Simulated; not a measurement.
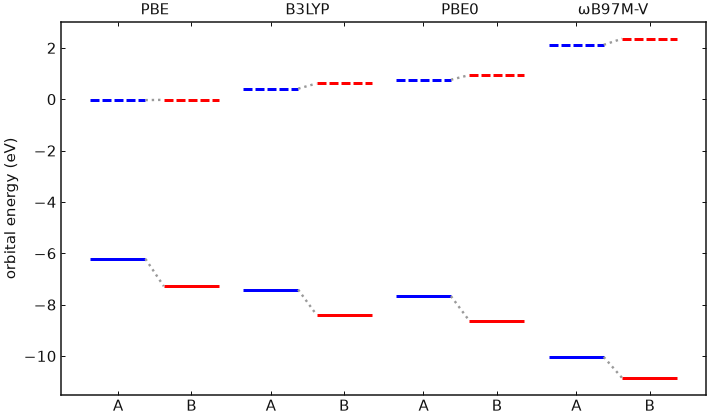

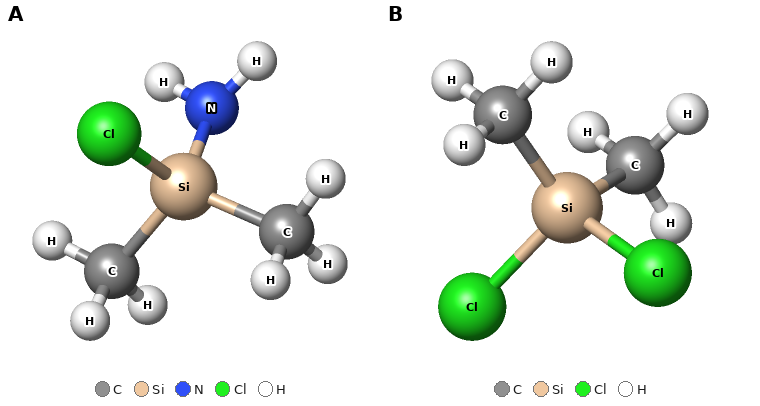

One change: A, C₂H₈ClNSi (SMILES C[Si](C)(N)Cl), becomes B, C₂H₆Cl₂Si (SMILES C[Si](C)(Cl)Cl). NH₂ on Si is replaced by Cl. HOMO (solid) and LUMO (dashed) computed in def2-TZVPP at PBE0-D4/def2-TZVP geometries, both minima by their frequencies, gas phase. Empty levels above zero depend strongly on the basis.

What does the change do to HOMO and LUMO?

Answer. PBE: the HOMO falls by 1.06 eV, the LUMO hardly moves, and the separation goes from 6.18 to 7.26 eV. B3LYP: the HOMO falls by 0.98 eV, the LUMO rises by 0.20 eV, and the separation goes from 7.83 to 9.01 eV. PBE0: the HOMO falls by 0.96 eV, the LUMO rises by 0.18 eV, and the separation goes from 8.43 to 9.57 eV. ωB97M-V: the HOMO falls by 0.82 eV, the LUMO rises by 0.24 eV, and the separation goes from 12.16 to 13.21 eV.

Do the functionals agree on the effect?

Answer. They agree on the direction for both levels; the HOMO shift lies between −1.06 and −0.82 eV and the LUMO shift between 0.01 and 0.24 eV, while the separations themselves differ by up to 6.0 eV between functionals.
